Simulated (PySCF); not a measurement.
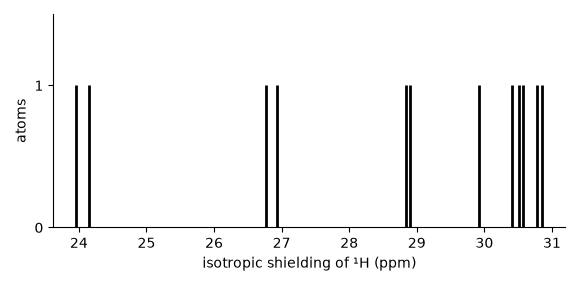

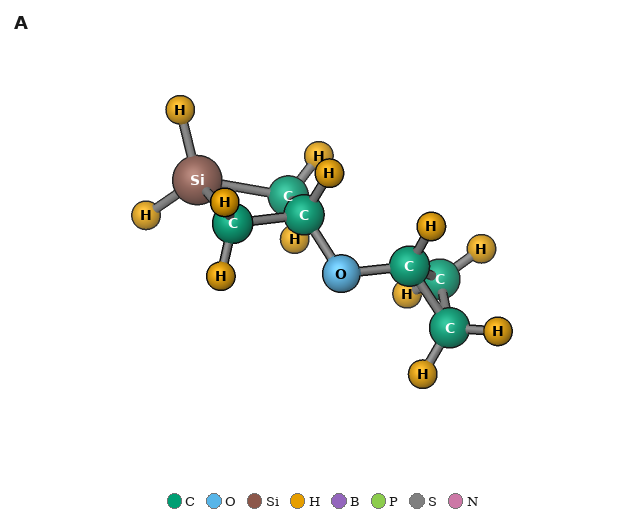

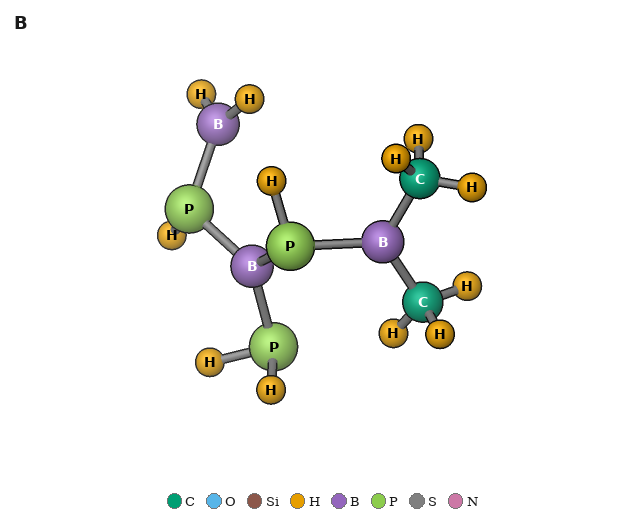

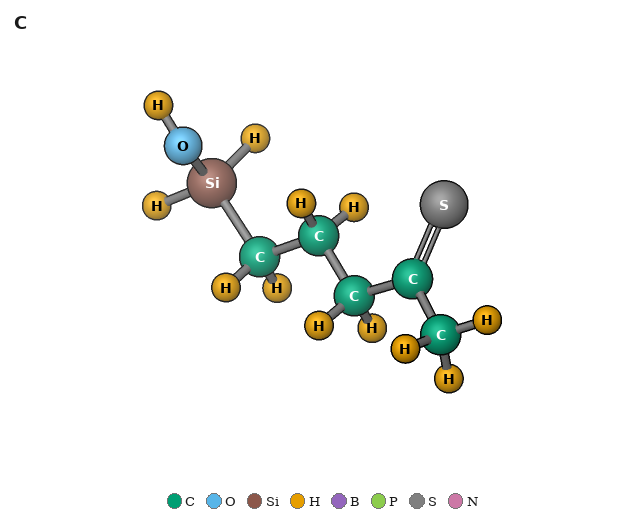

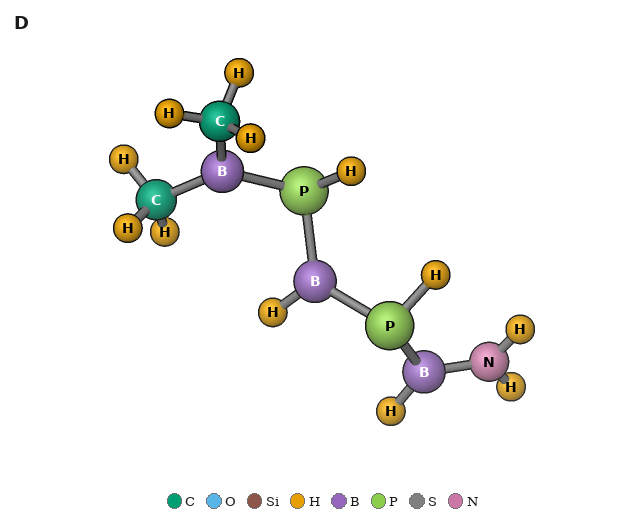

The sticks are computed shieldings of one of the molecules, for one fixed geometry (GFN2-xTB) with near-equal lines merged to their mean. Low shielding means a high chemical shift. Method: GIAO PBE0/pcSseg-1 NMR shielding, non-relativistic, gas phase (PySCF 2.14.0).

Which molecule gives this pattern?

B, `BPB(P)PB(C)C`. Its 12 H atoms give lines at 23.96, 24.15, 26.77, 26.94, 28.84, 28.90, 29.92, 30.41, 30.52, 30.57, 30.78, 30.85 ppm.

The geometry is semi-empirical. Around B, P, Si such bond lengths and angles can be off by a tenth of an ångström or more and by several degrees, and values that hang on the shape move with them.

Time and hardware: 4 timed runs behind this (PBE0/pcSseg-1 NMR shielding; inputs of 20 atoms) took 28 to 41 s of wall time each, on one thread of Intel Xeon 6975P-C or Intel Xeon Platinum 8488C. The hosts were shared with other jobs.
